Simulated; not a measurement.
# 1T-CrSTe monolayer in a perpendicular field

Wanted: the out-of-plane response of the 1T-CrSTe monolayer. A positive field points along +c.

Main program and level: unnamed code; plane-wave DFT, PBE-D3(BJ), built-in PAW.

## (1) Starting point

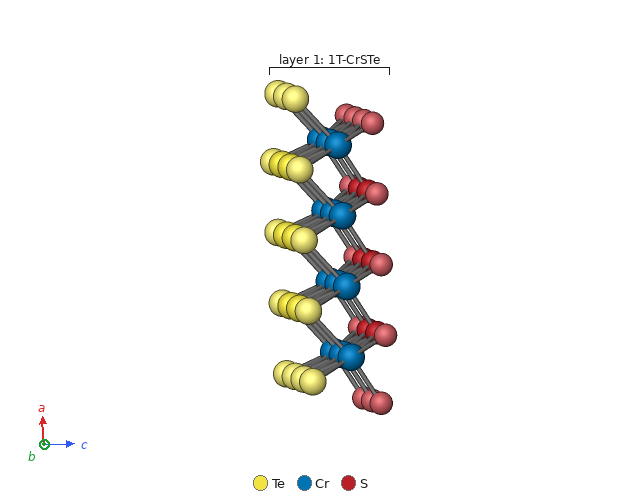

The cell as given, from the side, with the c axis across the page (tellurium yellow, chromium blue, sulfur red). 3×2×1 cells are drawn. Some periodic images of atoms are drawn too.

The cell holds 3 atoms: 1 Te, 1 Cr and 1 S. Its edges and angles: a = 3.365 Å, b = 3.365 Å, c = 37.174 Å, α = 90.0°, β = 90.0°, γ = 120.0°. Vacuum lies along c.

## (2) Relaxing the slab

The starting cell is a guess, so the in-plane lattice and the atoms are relaxed first, with the slab cut off from its images along the normal.

input.yaml

```yaml
crystal:
  lattice:
    - [3.365, 0.0, 0.0]
    - [-1.6825, 2.9141754837, 0.0]
    - [0.0, 0.0, 37.1736110956]
  atoms:
    - { symbol: Te, position: [0.6666666667, 0.3333333333, 0.4586586962] }
    - { symbol: Cr, position: [0.0, 0.0, 0.507180115], spin: 3.0 }
    - { symbol: S, position: [0.3333333333, 0.6666666667, 0.5413413038] }
  periodic: [true, true, false]
magnetization:
  spin_polarized: true
kpoints:
  mp_grid: { grid: [12, 12, 1] }
hamiltonian:
  xc: pbe
  dispersion: d3bj
scf:
  occupations: { method: fermi_dirac, width: 0.05 }
  convergence: { dr2_threshold: 1.0e-09 }
relax:
  f_tol: 0.004
  max_steps: 90
  cell: {}
output:
  write_potential: true
  write_density: true
  volumetric_format: npy
```

Command:

```bash
$ dft run input.yaml --threads 2 --pin off --max-ram 3072MiB --backend cpu --events-out ev --progress --plain --runs-dir out
```

Numbers of over 12 decimals in the logs are rounded to 6 here.

The log of the run:

```text
Warning: relax.cell: scf.convergence.dr2_threshold = 1e-9 eV is looser than the 1.7552142292e-10 eV advised for a relaxation that steers and ends on the stress (1e-10 eV for each atom of the cell: 3, times the square of relax.cell.stress_2d_tol = 0.05 N/m over 13.1 Å (the atoms' height at the walk's start and 5 Å past either face), 3.824e-2 GPa, over a crystal's default 0.05). What an SCF threshold leaves in a stress goes as its square root, and in the free energy as the threshold itself, and one threshold admits the most on a small cell: [figures from the program's tests cut] Set scf.convergence.dr2_threshold to 1.7552142292e-10 eV or tighter. [rest of the remark cut]
Engine: dft, x86_64-unknown-linux-gnu
Pseudopotentials: kind: paw
Pseudopotential: Te, paw, valence charge 16, recommended cutoff 420 eV (normal), Te.paw
Pseudopotential: Cr, paw, valence charge 14, recommended cutoff 420 eV (normal), Cr.paw
Pseudopotential: S, paw, valence charge 6, recommended cutoff 420 eV (normal), S.paw
Functional definition: PBE
  parameter kappa = 0.804
  parameter beta = 0.066725
  exchange = pbe_x(kappa = kappa, mu = beta*pi^2/3)
  correlation = pbe_c(beta = beta)
Crystal: 3 atoms, lattice volume = 364.532 Å³
Basis set: ecut = 420 eV, 7193 PW (Γ), exchange–correlation on 48×48×500 points (8 copies of the dense FFT grid, shifted against one another)
Bands: 24, of which v1, the nominal top of the filled ones, is band 18 counted from 1 (17 counted from 0)
Symmetry: 6 space group operations
Space group: P3m1 (ITA 156), of the structure as read, at distance tolerance 7.1e-5 Å
Magnetic group: BNS 156.49 (UNI 1279), of the structure as read, at distance tolerance 7.1e-5 Å
k-points: 19 of 144 (time reversal used)
Non-local potential: Te, projectors of the file, l = 0: 2, l = 1: 2, l = 2: 2, l = 3: 2
Non-local potential: Cr, projectors of the file, l = 0: 3, l = 1: 2, l = 2: 3, l = 3: 1
Non-local potential: S, projectors of the file, l = 0: 2, l = 1: 2, l = 2: 2
PAW form: soft (Blöchl's): semilocal exchange-correlation on the pseudo side does not see the compensation charge
PAW one-centre angular grid: Te, 590 points (default); XC on 64 Gauss nodes
PAW one-centre angular grid: Cr, 590 points (default); XC on 64 Gauss nodes
PAW one-centre angular grid: S, 110 points (default); XC on 64 Gauss nodes
Initial density: superposition of atomic densities (neutral atoms: chi_scale 0, normalization atom)
Starting moments: Σ|m| = 3 μB on 1 of 3 sites
Initial wavefunctions: pseudopotential atomic-orbital guess
Functional: x = pbe(κ = 0.804, μ = 0.219515), c = pbe(β = 0.066725)
SCF iter   1: F=—  HF=-11263.139190 eV  |F-HF|=—  |Δ(HF+E_count)|=         —  Δρ=2.40e-2 (↑2.40e-2 ↓1.59e-2)  dr2=7.09e0  dr2_m=1.66e-1  M=2.353 μB ∫|m|=2.744 μB  β_m=0.30  ethr=3.10e-3  ⟨swp⟩=17.8  Hψ=8368  notcnv=0
Mixer restart at iter 1: flushing history
preconditioner: auto → LDOS  [metal: Δε(μ)=0.084 eV  Ē_g=8.699 eV  σ=0.050 eV  W_gap=0.36  n_scr=20 (ndim 8)  ℏωp=8.3 eV  f_vac=0.800  D(μ)=1.70/eV (n_scr^D=10)]
spin=Collinear: LDOS preconditioning applied to the charge; magnetization (m = ρ↑ − ρ↓) channel mixes plain (no charge-response kernel on spin).
SCF iter   2: F=—  HF=-11261.995484 eV  |F-HF|=—  |Δ(HF+E_count)|=    1.14e0  Δρ=1.11e-2 (↑1.11e-2 ↓1.01e-2)  dr2=2.03e0  dr2_m=5.71e-2  M=2.367 μB ∫|m|=2.819 μB  β_m=0.43  ethr=3.10e-3  ⟨swp⟩=4.2  Hψ=2440  notcnv=0  defer=36
SCF iter   3: F=—  HF=-11261.715304 eV  |F-HF|=—  |Δ(HF+E_count)|=   2.80e-1  Δρ=3.53e-3 (↑2.49e-3 ↓3.53e-3)  dr2=5.56e-2  dr2_m=1.66e-2  M=2.360 μB ∫|m|=2.871 μB  β_m=0.50  ethr=3.10e-3  ⟨swp⟩=3.7  Hψ=2132  notcnv=0  defer=36
SCF iter   4: F=—  HF=-11261.718664 eV  |F-HF|=—  |Δ(HF+E_count)|=         —  Δρ=1.46e-3 (↑1.46e-3 ↓1.36e-3)  dr2=4.04e-3  dr2_m=4.99e-3  M=2.361 μB ∫|m|=2.895 μB  β_m=0.50  ethr=1.54e-4  ⟨swp⟩=3.8  Hψ=2433  notcnv=0  defer=36
SCF iter   5: F=—  HF=-11261.723413 eV  |F-HF|=—  |Δ(HF+E_count)|=   4.75e-3  Δρ=6.88e-4 (↑5.91e-4 ↓6.88e-4)  dr2=1.34e-3  dr2_m=1.17e-3  M=2.360 μB ∫|m|=2.899 μB  β_m=0.64  ethr=1.12e-5  ⟨swp⟩=3.3  Hψ=2056  notcnv=0  defer=36
SCF iter   6: F=—  HF=-11261.724977 eV  |F-HF|=—  |Δ(HF+E_count)|=   1.56e-3  Δρ=1.76e-4 (↑1.76e-4 ↓1.11e-4)  dr2=1.17e-4  dr2_m=6.01e-5  M=2.360 μB ∫|m|=2.903 μB  β_m=0.81  ethr=3.73e-6  ⟨swp⟩=3.5  Hψ=1988  notcnv=0  defer=37
SCF iter   7: F=—  HF=-11261.724981 eV  |F-HF|=—  |Δ(HF+E_count)|=   4.01e-6  Δρ=4.56e-5 (↑4.56e-5 ↓3.73e-5)  dr2=4.48e-5  dr2_m=1.90e-6  M=2.360 μB ∫|m|=2.902 μB  β_m=0.67  ethr=3.24e-7  ⟨swp⟩=4.1  Hψ=2090  notcnv=0  defer=36
SCF iter   8: F=—  HF=-11261.724978 eV  |F-HF|=—  |Δ(HF+E_count)|=   3.04e-6  Δρ=1.16e-5 (↑9.27e-6 ↓1.16e-5)  dr2=5.51e-6  dr2_m=1.64e-7  M=2.360 μB ∫|m|=2.902 μB  β_m=0.72  ethr=1.25e-7  ⟨swp⟩=3.1  Hψ=1764  notcnv=0  defer=36
SCF iter   9: F=—  HF=-11261.724979 eV  |F-HF|=—  |Δ(HF+E_count)|=   1.10e-6  Δρ=5.44e-6 (↑5.44e-6 ↓3.62e-6)  dr2=3.06e-7  dr2_m=2.36e-8  M=2.360 μB ∫|m|=2.902 μB  β_m=0.66  ethr=1.53e-8  ⟨swp⟩=2.7  Hψ=1365  notcnv=0  defer=36
SCF iter  10: F=—  HF=-11261.724979 eV  |F-HF|=—  |Δ(HF+E_count)|=   1.61e-7  Δρ=1.91e-6 (↑1.91e-6 ↓1.69e-6)  dr2=1.07e-8  dr2_m=7.79e-9  M=2.360 μB ∫|m|=2.902 μB  β_m=0.83  ethr=8.51e-10  ⟨swp⟩=3.6  Hψ=1910  notcnv=0  defer=36
SCF iter  11: F=—  HF=-11261.724979 eV  |F-HF|=—  |Δ(HF+E_count)|=   8.37e-8  Δρ=1.17e-6 (↑1.17e-6 ↓6.44e-7)  dr2=1.31e-8  dr2_m=1.47e-9  M=2.360 μB ∫|m|=2.902 μB  β_m=0.72  ethr=2.96e-11  ⟨swp⟩=3.4  Hψ=2000  notcnv=0  defer=36
SCF iter  12: F=—  HF=-11261.724979 eV  |F-HF|=—  |Δ(HF+E_count)|=  7.42e-10  Δρ=1.76e-7 (↑1.76e-7 ↓1.57e-7)  dr2=2.02e-10  dr2_m=5.72e-11  M=2.360 μB ∫|m|=2.902 μB  β_m=0.74  ethr=2.96e-11  ⟨swp⟩=3.7  Hψ=2062  notcnv=0  defer=36
SCF iter  13: F=-11261.724979 eV  HF=-11261.724979 eV  |F-HF|=6.38e-10  |Δ(HF+E_count)|=   1.60e-9  Δρ=5.49e-8 (↑3.42e-8 ↓5.49e-8)  dr2=1.01e-11  dr2_m=4.92e-12  M=2.360 μB ∫|m|=2.902 μB  ethr=1.00e-12  ⟨swp⟩=7.7  Hψ=5906  notcnv=0
SCF 1 converged in 13 iterations: F = -11261.724979 eV  dr2 = 1.01e-11
  greatest PAW one-centre occupation: 1.000 electrons in one spin orbital (limit 2), on the Cr atom at site 1 (counted from 0), in its partial waves of l = 0
relax step   1: F+E_penalty+E_count = -11261.72497939 eV  Δ(F+E_penalty+E_count) = +0.000e0 eV  max|allowed force component| = 1.423e0 eV/Å  Δτ_max = 0.0000 Å  P = +2.403 N/m  Ω = 364.532 Å³  fix = [c, alpha, beta]  reactions: c +0.000 N/m  (13 SCF iters, accepted)
Crystal: 3 atoms, lattice volume = 376.568 Å³
[...]
eigensolver tolerance schedule: the retry pair's looser diagonalisation over-reported the residual by 8188.89 of it (diagonalisation noise at an unbounded share of the residual, at the tolerance the schedule requests for it); recorded, not acted on — ethr = c·dr2/N_el stays at c = 1.0e-1
preconditioner: auto → LDOS  [metal: Δε(μ)=0.057 eV  Ē_g=7.886 eV  σ=0.050 eV  W_gap=0.26  n_scr=16 (ndim 8)  ℏωp=8.1 eV  f_vac=0.805  D(μ)=1.22/eV (n_scr^D=8)]
spin=Collinear: LDOS preconditioning applied to the charge; magnetization (m = ρ↑ − ρ↓) channel mixes plain (no charge-response kernel on spin).
SCF iter   2: F=—  HF=-11262.012302 eV  |F-HF|=—  |Δ(HF+E_count)|=   2.59e-4  Δρ=4.28e-6 (↑4.28e-6 ↓3.03e-6)  dr2=1.89e-8  dr2_m=2.66e-9  M=2.404 μB ∫|m|=3.017 μB  β_m=0.56  ethr=1.16e-10  ⟨swp⟩=5.7  Hψ=3075  notcnv=0
SCF iter   3: F=—  HF=-11262.012373 eV  |F-HF|=—  |Δ(HF+E_count)|=   7.07e-5  Δρ=2.10e-6 (↑2.10e-6 ↓1.47e-6)  dr2=2.65e-9  dr2_m=7.61e-10  M=2.404 μB ∫|m|=3.017 μB  β_m=0.58  ethr=5.25e-11  ⟨swp⟩=4.1  Hψ=1892  notcnv=0
SCF iter   4: F=—  HF=-11262.012413 eV  |F-HF|=—  |Δ(HF+E_count)|=   4.02e-5  Δρ=2.72e-7 (↑2.72e-7 ↓2.09e-7)  dr2=1.06e-9  dr2_m=8.51e-12  M=2.404 μB ∫|m|=3.017 μB  β_m=0.60  ethr=7.35e-12  ⟨swp⟩=3.9  Hψ=1911  notcnv=0
iter 5 met the thresholds in force, and the SCF goes on: an eigenvalue changes by 0.93 meV, over its tolerance of 0.05 meV (output.eigenvalues, Limitations)
SCF iter   5: F=-11262.012415 eV  HF=-11262.012415 eV  |F-HF|=1.81e-8  |Δ(HF+E_count)|=   1.64e-6  Δρ=6.11e-8 (↑5.96e-8 ↓6.11e-8)  dr2=1.19e-10  dr2_m=5.66e-13  M=2.404 μB ∫|m|=3.017 μB  β_m=0.71  ethr=2.78e-12  ⟨swp⟩=19.1  Hψ=6932  notcnv=0
iter 6 met the thresholds in force, and the SCF goes on: an eigenvalue changes by 2.56 meV, over its tolerance of 0.05 meV (output.eigenvalues, Limitations)
SCF iter   6: F=-11262.012415 eV  HF=-11262.012415 eV  |F-HF|=1.11e-9  |Δ(HF+E_count)|=   1.72e-8  Δρ=2.64e-8 (↑2.64e-8 ↓2.02e-8)  dr2=1.13e-11  dr2_m=9.50e-14  M=2.404 μB ∫|m|=3.017 μB  β_m=1.00  ethr=1.00e-12  ⟨swp⟩=8.1  Hψ=4579  notcnv=0
Mixer restart at iter 6: flushing history
iter 7 met the thresholds in force, and the SCF goes on: an eigenvalue changes by 0.06 meV, over its tolerance of 0.05 meV (output.eigenvalues, Limitations)
SCF iter   7: F=-11262.012415 eV  HF=-11262.012415 eV  |F-HF|=7.46e-11  |Δ(HF+E_count)|=   1.03e-9  Δρ=4.77e-8 (↑4.77e-8 ↓3.56e-8)  dr2=6.99e-11  dr2_m=1.83e-13  M=2.404 μB ∫|m|=3.017 μB  β_m=1.00  ethr=1.00e-12  ⟨swp⟩=7.0  Hψ=4490  notcnv=0  κ⁻¹=1.0e0(r=1)
SCF iter   8: F=-11262.012415 eV  HF=-11262.012415 eV  |F-HF|=1.02e-10  |Δ(HF+E_count)|=  4.37e-11  Δρ=1.25e-8 (↑1.17e-8 ↓1.25e-8)  dr2=8.94e-12  dr2_m=1.28e-14  M=2.404 μB ∫|m|=3.017 μB  ethr=1.00e-12  ⟨swp⟩=6.2  Hψ=4190  notcnv=0
WARN: dispersion: an atom stands within reach of a switch of its C6 between two reference coordination numbers of its element: through that C6 alone, e_disp changes by 0.025 eV or more while the distances to its neighbours run over a stretch of 0.05 Å that contains this geometry (sites counted from 0 in the run's list of atoms or, in a supercell that it derives, in that cell's: here a list of 3) — site 1 (Cr): coordination number 6.143 (about 5.91 to 6.38 with every neighbour 0.05 Å farther or nearer), switch near 6.223 between the references 1.827 (weight 1.00) and 10.619 (weight 0.00), e_disp changing by some 0.18 eV. [rest of the remark cut]
SCF 13 converged in 8 iterations: F = -11262.012415 eV  dr2 = 8.94e-12
relax step  13: F+E_penalty+E_count = -11262.01241491 eV  Δ(F+E_penalty+E_count) = -6.557e-6 eV  max|allowed force component| = 2.470e-3 eV/Å  Δτ_max = 0.0000 Å  P = -0.001 N/m  Ω = 380.127 Å³  fix = [c, alpha, beta]  reactions: c -0.000 N/m  stress off target by 5.87e-4 N/m on what of the cell is left free  SCF on the basis re-selected at this cell (its energy is not comparable with the rows above)  (8 SCF iters)
basis re-selected at this cell: Δ(F+E_penalty+E_count) = -6.557e-6 eV, ΔP = +0.000 N/m vs the last step (what re-selecting the basis moved, of the pressure what is left beyond the Pulay correction that the steps carried, after the strain that the cell walked since its last selection, with what the two solves' SCF thresholds leave and, on support functions, any second-order correction that the steps lacked; it is no m [...]
WARN: The output density's exchange-correlation potential varies sharply where the density is thin. Do not read a vacuum level from v_tot or v_xc, or from such a field of the output density. On a cell that repeats whose density bears no net charge and no dipole along the vacuum's axis use v_es (v_loc + v_h of the components); under efield.dipole_correction with no amplitude use v_es + v_field, which holds any externa [...]
SCF converged after 8 iterations
an eigenvalue changed by more than its tolerance at an iteration that met the thresholds in force, so the SCF went on 3 times, its first undamped step at iteration 6: the last check found none over its tolerance
Magnetization: 2.4044 μB (19.2022 up, 16.7978 down)
Absolute magnetization: 3.0178 μB (∫|ρ↑−ρ↓|, with the PAW one-centre terms)
Spin contamination: 0.1815 ħ² per cell (⟨S²⟩ above its minimum at these occupations)
Per-site moments (μB) at R_I (Å): [(-0.122463, 1.141234), (2.315014, 0.947560), (-0.075032, 0.947560)]
Free energy (F): -11262.012415 eV
Harris-Foulkes:  -11262.012415 eV  (|F-HF|=1.02e-10)
Internal energy: -11262.001966 eV  (E = F + TS)
E sigma→0 (E₀):  -11262.007190 eV
Entropy (-TS):   -0.010449 eV (-3.483 meV/atom)
Fermi energy:    -5.140074 eV
--- Per-component energies (eV) ---
  E_band       = -1037.352271
  E_kinetic    = 629.666096
  E_local      = -92359.342804  (includes V_loc(G=0)·N_el)
  E_nonlocal   = -199.982624
  E_hartree    = 45944.020627
  E_xc         = -360.278570
  E_vxc        = -368.578297  (∫ρ·V_xc dr)
  E_paw        = -6459.837329  (= ΣΔE_a)
  E_vpaw       = -627.156335  (= ΣTr[D̂ρ^β])
  E_aug_tail   = 0.000184  (compensation charges beyond the density's cutoff)
  E_ewald      = 41544.782329
  E_disp       = -1.029876  (pairwise vdW)
  E_smearing   = -0.010449  (= −TS)
  E_closure    = -0.000000  (closes the sum)
  Σ components = -11262.012415   (vs F -11262.012415, Δ=0.00e0)
--- Forces (eV/Å), atoms counted from 1 ---
  atom   1  Te    -0.00000000     0.00000000     0.00133096
  atom   2  Cr     0.00000000     0.00000000    -0.00247022
  atom   3  S      0.00000000     0.00000000     0.00113863
  max |Σ_I F_I| component: 6.22e-7 eV/Å
--- 2D stress c σ (N/m, compression-positive) ---
       -0.000587      -0.000000       0.000000
       -0.000000      -0.000587       0.000000
        0.000000       0.000000      -0.000000
  P = ½ c Tr σ = -0.0006 N/m
--- Band table (eV; the first three rows and the last of 38) ---
  k-point 0 ↑: bands = [... 14 lower, -7.6465, -6.4960, -6.4960, -5.1412, -3.6819, -3.6819, -1.8824, -1.8824, ... 2 higher]
  k-point 1 ↑: bands = [... 14 lower, -7.4937, -6.5573, -6.5344, -5.2612, -3.9583, -3.7452, -2.4966, -2.0386, ... 2 higher]
  k-point 2 ↑: bands = [... 14 lower, -7.2903, -6.8603, -6.6116, -5.6402, -4.5343, -3.9722, -3.3484, -2.3394, ... 2 higher]
  k-point 18 ↓: bands = [... 14 lower, -8.4260, -7.3672, -7.2452, -3.6675, -3.5413, -3.4795, -2.4639, -1.8139, ... 2 higher]
  the weakly bound empty levels are not read free of the cell's end (no_gap_told)
--- Relaxed structure (11 steps of the walk, 10 accepted, 2 SCFs on fresh bases) ---
  F+E_penalty+E_count = -11262.01241491 eV   max|allowed force component| = 2.470e-3 eV/Å   (the final SCF, on the basis selected at the relaxed cell)
  cell:  # Å, volume = 380.1271 Å³
    - [3.436226, 0, 0]
    - [-1.718113, 2.975859, 0]
    - [0, 0, 37.1736110956]
  atoms:
    - { symbol: Te, position: [0.666667, 0.333333, 0.457428] }
    - { symbol: Cr, position: [1.7341983436191525e-18, 0, 0.509301] }
    - { symbol: S, position: [0.333333, 0.666667, 0.540451] }
```

The job ended after 2 min (2 threads of Intel Xeon 6975P-C (Granite Rapids), shared host; peak memory 0.83 GiB; 4 min of CPU time).

Relaxation path:

```tsv
step	energy less that of the first step (eV)	largest force component (eV/Å)	volume (Å³)
1	0.0000	1.4228	364.53
2	-0.2719	0.3460	376.57
3	-0.2823	0.5206	376.73
4	-0.2827	0.1961	384.26
5	-0.2851	0.1259	381.85
6	-0.2865	0.0475	379.95
7	-0.2865	0.0953	379.48
8	-0.2867	0.0171	379.80
9	-0.2867	0.0017	379.86
10*	-0.2874	0.0017	379.86
11	-0.2874	0.0058	380.11
12	-0.2874	0.0025	380.13
13*	-0.2874	0.0025	380.13
```

Relaxation steps marked * repeat the geometry before them on a plane-wave basis chosen anew for their cell, so energy and pressure can jump there. Relaxation step 7 was tried and not accepted.

Forces are held to the 6 operations that the run works with; a distortion that breaks them can't arise in this run.

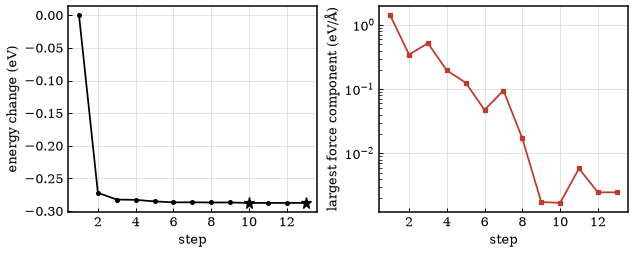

Energy and largest force along the relaxation. Stars mark steps on a basis chosen anew.

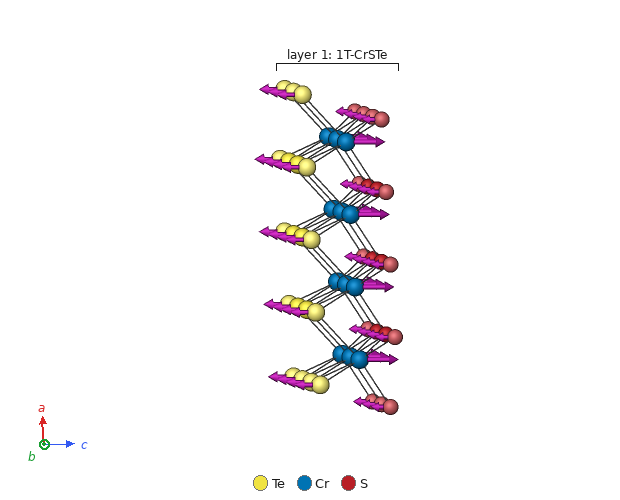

Displacements in the relaxation, exaggerated, measured against the changing cell; the longest in the cell stands for 0.08 Å. 3×2×1 cells are drawn. Some periodic images of atoms are drawn too.

```tsv
cell as run	before	after	change
a (Å)	3.365	3.436	+2.1 %
b (Å)	3.365	3.436	+2.1 %
```

The atoms that moved most (Å, along periodic axes as changes of fractional coordinates times the final cell, across vacuum about the mean position):

```tsv
atom	dx	dy	dz	length
Cr2	0.000	0.000	0.079	0.079
Te1	0.000	0.000	-0.046	0.046
S3	0.000	0.000	-0.033	0.033
```

Final coordinates:

```
Te Cr S
1.0
     3.43623    0.00000    0.00000
    -1.71811    2.97586    0.00000
     0.00000    0.00000   37.17361
Te Cr S
1 1 1
Direct
  0.66667 0.33333 0.45743
  0.00000 0.00000 0.50930
  0.33333 0.66667 0.54045
```

This step gave:

```yaml
energy_at_zero_smearing: -11262.0072 eV
total_moment: 2.404 μB
site_moments: -0.1225, 2.315, -0.07503 μB
```

Site moment by atom:

```tsv
atom	site moment (μB)
Te1	-0.12
Cr2	2.32
S3	-0.08
```

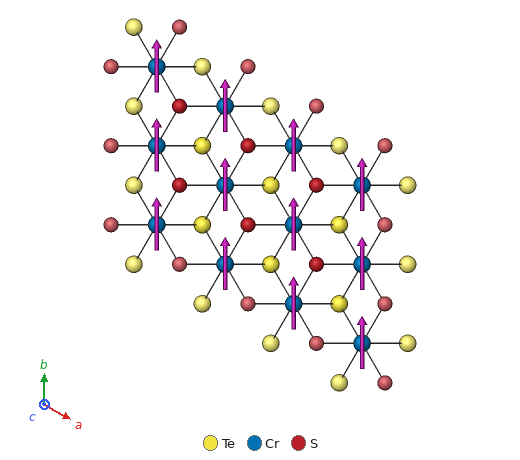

Site moment as arrows, the longest 2.32 μB. Up and down stand for the sign. Arrows give size and sign along the axis of quantisation, drawn up and down the page. 3×2×1 cells are drawn. Some periodic images of atoms are drawn too.

The lattice constant a goes from 3.365 to 3.436 Å.

(Part 1 of 2 ends here.)

[Logs are printed without paths, hosts, clocks, repeated set-up lines and the standing remarks that a program may print on its own settings, such as how far it seeks lower states.]

[Hosts, paths, dates, database ids (printed as entryN), source tags and the programs' standing remarks are cut or masked in the printed files.]

[Maps of the electrostatic potential energy from the program leave out the sawtooth potential of an applied field or a dipole correction, so their vacuum need not be flat; planar profiles and work functions include it.]
